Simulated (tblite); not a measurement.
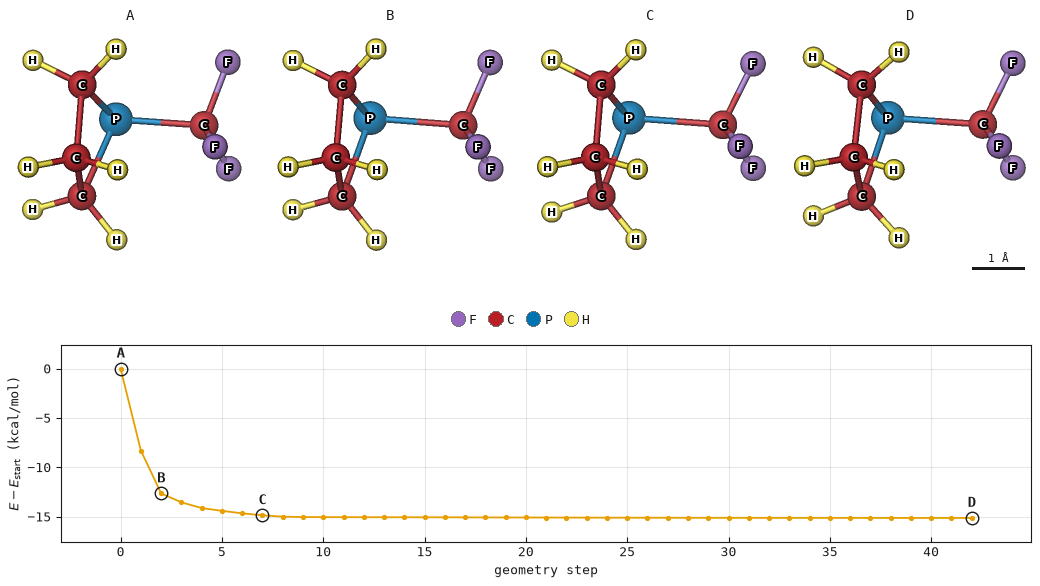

Frames of a relaxation of C4H6F3P, marked on the history of the run. Style: ball-and-stick. Shown at a tilt.

The calculation used tblite, GFN2-xTB geometry optimisation, gas phase. 

**Describe the path.**

Over 42 geometry steps the energy falls by 15.1 kcal/mol. The atom that moves furthest after the best rigid fit is the P atom (0.20 Å). By element the largest moves are P 0.20 Å, H 0.14 Å, F 0.10 Å, C 0.06 Å. Some distances before and after: C–P 1.752 → 1.898 Å, C–P 1.811 → 1.872 Å, C–P 1.831 → 1.872 Å, C–C 1.558 → 1.540 Å. Among the angles between lasting bonds that change: C–P–C 103.9° → 96.4°, C–P–C 103.2° → 96.4°, F–C–P 109.8° → 116.3°. The run took 0.23 s on 1 thread of Arm Neoverse V1, with other jobs on the host. From step 0 to 2: the P atom moves most (0.15 Å), energy −12.6 kcal/mol. From step 2 to 7: F and H atoms move most (0.07 Å), energy −2.22 kcal/mol. From step 7 to 42: H atoms move most (0.08 Å), energy −0.27 kcal/mol.
